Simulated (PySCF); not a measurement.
# NMR shielding calculation of Si$_{2}$H$_{5}$SF

System: Si$_{2}$H$_{5}$SF.
Method: GIAO PBE0/pcSseg-1 NMR shielding, non-relativistic, gas phase (PySCF 2.14.0).

The geometry comes from this level: GFN2-xTB. Figures and captions count atoms from 1; the log counts them from 0 in places.

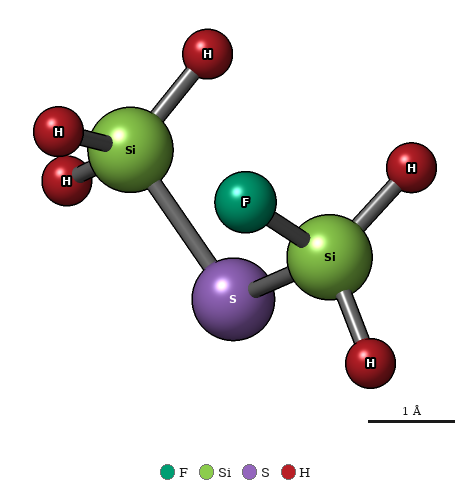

Fig. 1: The structure as given in the input (ball-and-stick view, seen at a tilt).

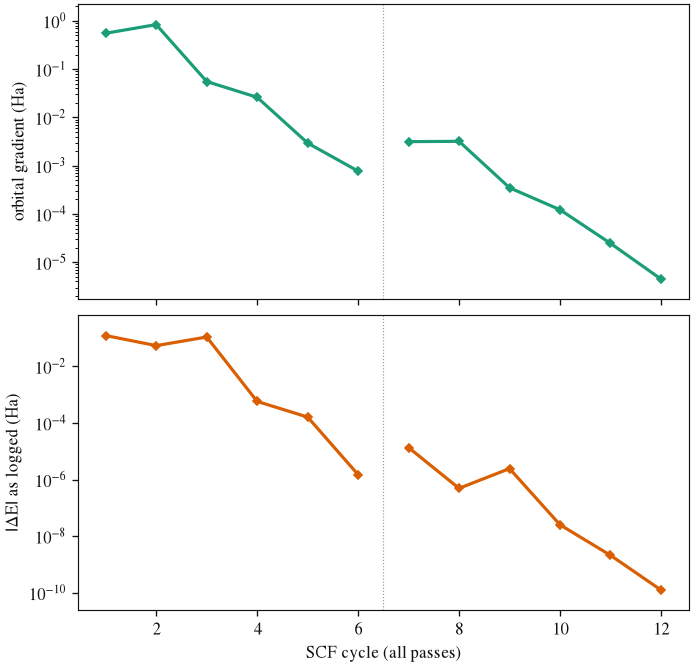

Fig. 2: Convergence of the self-consistent field: orbital gradient and size of the energy change against the SCF cycle. The dotted line marks the change from a coarse to the final integration grid. The first 6 cycles use a coarse grid, the final grid takes over at cycle 7, and the field converges after 12 cycles in all.

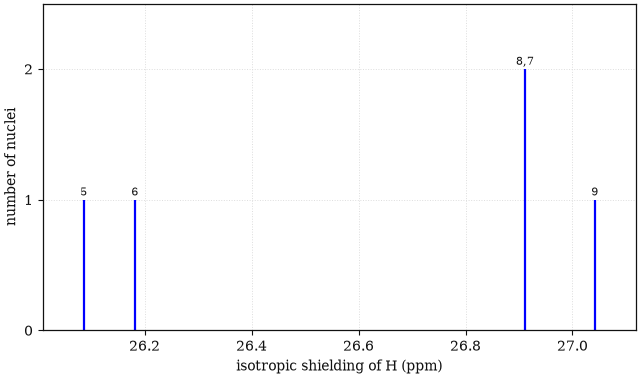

Fig. 3: Isotropic shieldings of the hydrogen nuclei in this fixed geometry, labelled by atom number; shielding grows to the right, so chemical shift grows to the left. The least shielded is H5 (26.1 ppm), the most shielded H9 (27.0 ppm).

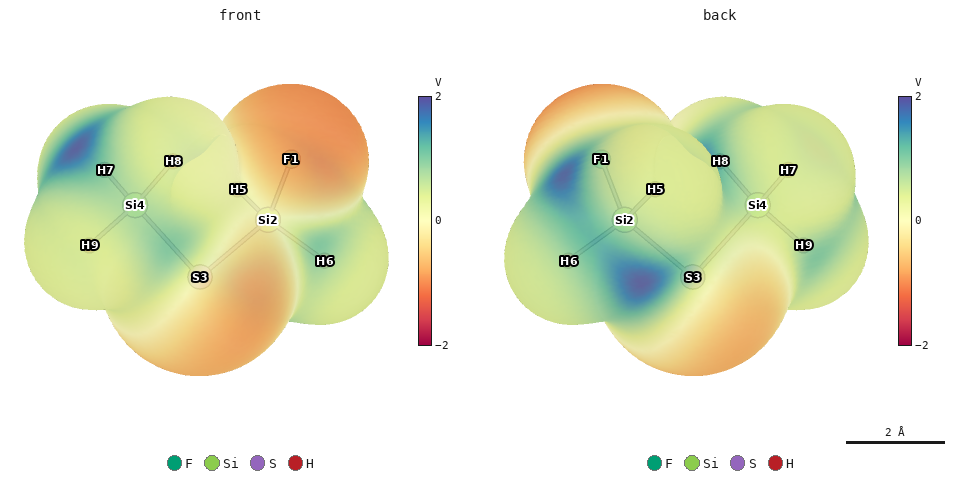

Fig. 4: The molecular electrostatic potential painted on the density surface at 0.002 e/bohr³, seen at a tilt and from behind; red is negative and blue positive.

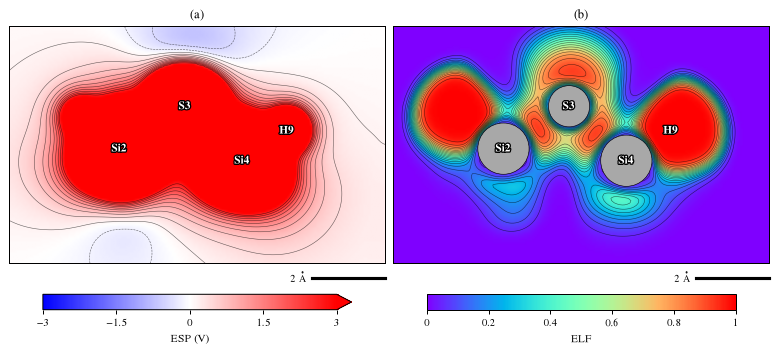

Fig. 5: (a) electrostatic potential; (b) ELF on the plane of atoms Si2, S3 and Si4. Grey discs, where drawn, cover atomic cores. Atoms in the plane: Si, S and H. Si–H (1.45 Å): the ELF climbs to about 1 towards the hydrogen, as it does in any bond to H.

The input that produced these results follows, with the program's output.

**The input**
```
{"job": {"kind": "nmr", "xc": "PBE0", "basis": "pcSseg-1"}, "charge": 0, "multiplicity": 1}
F      1.257606     1.573399     0.784498
Si     1.680389     0.106359     0.275393
S      0.117572    -1.264700     0.749008
Si    -1.669408    -0.228965     0.128712
H      1.838979     0.267887    -1.155858
H      2.828684    -0.297590     1.050309
H     -1.555971     0.026925    -1.303090
H     -1.775816     1.011318     0.882879
H     -2.708472    -1.188639     0.456360
```

The first line tells a small driver script what to run in PySCF; the rest is the geometry in Å.

Launch command:
```bash
OMP_NUM_THREADS=1 python <driver script> task.json out
```

**Output**
```
coarse grid: 9064 points
cycle   1  E = -1079.5077305750  dE =  1.233e-01  |g| = 5.553e-01  |ddm| = 2.701e+00
cycle   2  E = -1079.4532690841  dE =  5.446e-02  |g| = 8.361e-01  |ddm| = 1.087e+00
cycle   3  E = -1079.5629871957  dE = -1.097e-01  |g| = 5.547e-02  |ddm| = 6.218e-01
cycle   4  E = -1079.5635666802  dE = -5.795e-04  |g| = 2.611e-02  |ddm| = 8.965e-02
cycle   5  E = -1079.5637289382  dE = -1.623e-04  |g| = 2.949e-03  |ddm| = 3.238e-02
cycle   6  E = -1079.5637304380  dE = -1.500e-06  |g| = 7.731e-04  |ddm| = 4.495e-03
final grid: 74064 points
cycle   7  E = -1079.5921337667  dE = -1.359e-05  |g| = 3.155e-03  |ddm| = 1.321e-02
cycle   8  E = -1079.5921332753  dE =  4.914e-07  |g| = 3.199e-03  |ddm| = 7.126e-03
cycle   9  E = -1079.5921357284  dE = -2.453e-06  |g| = 3.495e-04  |ddm| = 4.126e-03
cycle  10  E = -1079.5921357537  dE = -2.532e-08  |g| = 1.226e-04  |ddm| = 3.852e-04
cycle  11  E = -1079.5921357558  dE = -2.116e-09  |g| = 2.470e-05  |ddm| = 1.026e-04
cycle  12  E = -1079.5921357559  dE = -1.255e-10  |g| = 4.498e-06  |ddm| = 2.704e-05
converged SCF energy = -1079.5921357559

GIAO shielding tensors (ppm)
atom      isotropic    diamagn.    paramagn.     s11        s22        s33       span
  0 F      365.096     471.030    -105.935    321.436    364.968    408.884     87.448
  1 Si     341.530     877.977    -536.447    294.012    341.200    389.379     95.367
  2 S      768.318    1060.630    -292.312    623.786    817.461    863.708    239.922
  3 Si     409.224     879.690    -470.466    375.061    404.325    448.286     73.225
  4 H       26.086      29.303      -3.216     22.127     24.455     31.676      9.550
  5 H       26.182      28.060      -1.878     22.115     24.088     32.342     10.227
  6 H       26.929      29.598      -2.669     23.091     24.985     32.711      9.621
  7 H       26.893      29.353      -2.460     22.550     25.628     32.501      9.952
  8 H       27.042      28.814      -1.772     23.147     24.921     33.057      9.910
```

**Results in brief**

```tsv
quantity	value
outcome	converged
total energy	−1079.592136 hartree
HOMO	−7.67 eV
LUMO	−0.28 eV
dipole moment	1.16 D
isotropic shielding, F	365.1 ppm
isotropic shielding, Si	341.5 to 409.2 ppm
isotropic shielding, S	768.3 ppm
isotropic shielding, H	26.1 to 27.0 ppm
hardware	1 CPU thread, shared host
wall time	8.7 s
peak memory	0.52 GiB
```

Hardware: one thread of Arm Neoverse V2. The machine was shared with other jobs.
